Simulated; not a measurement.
**Al2F (quartet): trial inputs and their diagnosis**

2 inputs are run for Al2F (quartet) as typed; the log has to tell whether the result can be used and what must change.

Computed with an electronic-structure code, Gaussian basis. Level: the settings change from run to run.

32 further runs of the same task are left out: 11 for a known fault of the program, 9 that didn't finish, 12 set aside as unsound or not needed.

**1. What is computed**

The geometry is a PBE0/def2-TZVP stationary point (not a proven minimum).

3 atoms, charge 0, spin multiplicity 4.

Atoms are counted from 1 here; the program's logs count them from 0.

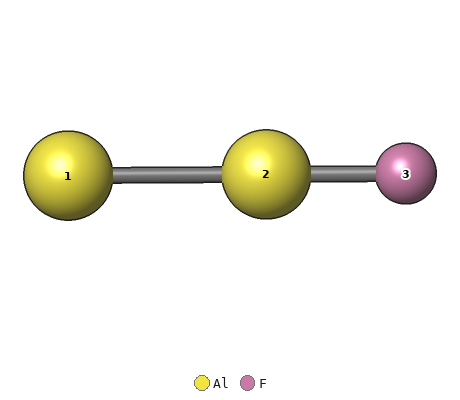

The structure; aluminium yellow, fluorine pink; atoms are numbered from 1 in the order of the file.

**2. Input 1**

The input, in.yaml:

```yaml
crystal:
  periodic: [false, false, false]
  atoms:
    - {symbol: Al, position_ang: [0.000000, 0.000000, 2.107800]}
    - {symbol: Al, position_ang: [0.000000, 0.000000, -0.230400]}
    - {symbol: F, position_ang: [0.000000, 0.000000, -1.877400]}
basis:
  gaussian: {orbitals: cc-pVDZ}
magnetization: {spin_polarized: false, initial_magnetization: 3}
correlation: {method: sc_nevpt2, electrons: outside_noble_gas}
scf: {lower_state_search: off}
```

Command:

```sh
$ dft run in.yaml --threads 1 --pin off --events-out ev --progress --plain --max-ram 2393MiB
```

Output:

```text
Error: this correlation method needs an active space: name one as the reference
```

Run time: 0.03 s. Hardware: 1 thread of Intel Xeon at 2.50GHz, shared host.

What is wrong: The run was refused. This method needs an active space and has none. Cure: add an active_space block.

**3. Input 2**

The input, in.yaml:

```yaml
crystal:
  periodic: [false, false, false]
  atoms:
    - {symbol: Al, position_ang: [0.000000, 0.000000, 2.107800]}
    - {symbol: Al, position_ang: [0.000000, 0.000000, -0.230400]}
    - {symbol: F, position_ang: [0.000000, 0.000000, -1.877400]}
basis:
  gaussian: {orbitals: STO-3G}
magnetization: {spin_polarized: false, initial_magnetization: 3}
hamiltonian: {xc: r2scan}
correlation: {method: fic_mrcisd_q, electrons: valence, active_space: {window: {electrons: 5, orbitals: 5}}}
```

Same command.

Output:

```text
Error: invalid value for `correlation.active_space`: it starts from restricted Hartree–Fock orbitals; set hamiltonian.xc: hf without magnetization.spin_polarized
```

Wall time 0.03 s (1 thread of Intel Xeon at 2.50GHz, shared host).

**Diagnosis.** The run was refused. An active space is asked on a functional's orbitals. Cure: start from Hartree-Fock.

**4. How the runs ended**

| input | level | ended | cause | time |
| --- | --- | --- | --- | --- |
| 1 | 'sc_nevpt2'/cc-pVDZ | refused | this method needs an active space and has none | 0.03 s |
| 2 | MRCISD+Q(5,5)/STO-3G | refused | an active space is asked on a functional's orbitals | 0.03 s |

2 refused.
